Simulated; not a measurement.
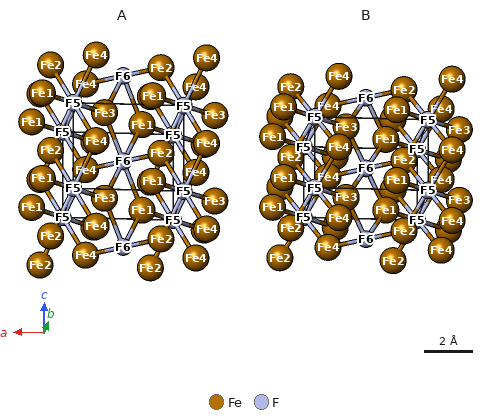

Two geometries of solid Fe₂F (built on the rutile_136 type) (coarse preliminary run), drawn at one scale. One is the start of a relaxation, the other its converged end. A ball-and-stick model of the cell of the calculation, seen from a free direction.

Level of theory: DFT PBE, scalar-relativistic, plane waves, PAW. Set-up: plane-wave cutoff 420 eV; k-point mesh 4 × 4 × 6; occupations gaussian; smearing width 0.1 eV; collinear spin; cell and atoms relaxed; force threshold 0.04 eV/Å; at most 70 steps.

**Which one is relaxed?**

Structure A is the relaxed one. Case: anti-rutile type (P4_2/mnm, No. 136). The largest moves relative to the cell, 0.037 Å, are those of Fe1, Fe2, Fe3 and Fe4. Fe3 goes along [−1 −1 0]. F stays in place. Cell: a = b 4.746 → 4.626 Å (−2.5 %), c 3.057 → 3.701 Å (+21.1 %). Volume +15.1 %. Among the contacts that change: Fe1–F6 2.008 → 2.223 Å, Fe1–Fe3 2.604 → 2.465 Å, Fe1–F5 2.054 → 2.039 Å. Among the angles between lasting bonds that change: Fe1–F6–Fe1 99.1° → 112.7°, Fe1–F6–Fe3 80.9° → 67.3°, F5–Fe2–F5 99.1° → 112.7°. The space group stays P4_2/mnm (No. 136). The energy falls by 165 meV per atom in 8 accepted moves (11 points after the start). Largest force component: 0.88 eV/Å at the start, 0.016 eV/Å at the end. Pressure: 18.55 GPa at the start and −0.12 GPa at the end. The line search rejected the trial step at point 5 of the run, counted from 0. The SCF was repeated twice at an unchanged geometry on a basis and grid sized afresh for the cell, which shifted the energy by 21.8 meV per atom at most. The run took 3.7 min on 1 thread of Intel(R) Xeon(R) Platinum 8259CL CPU @ 2.50GHz (Skylake/Cascade Lake) (shared host), peak memory 0.51 GiB.
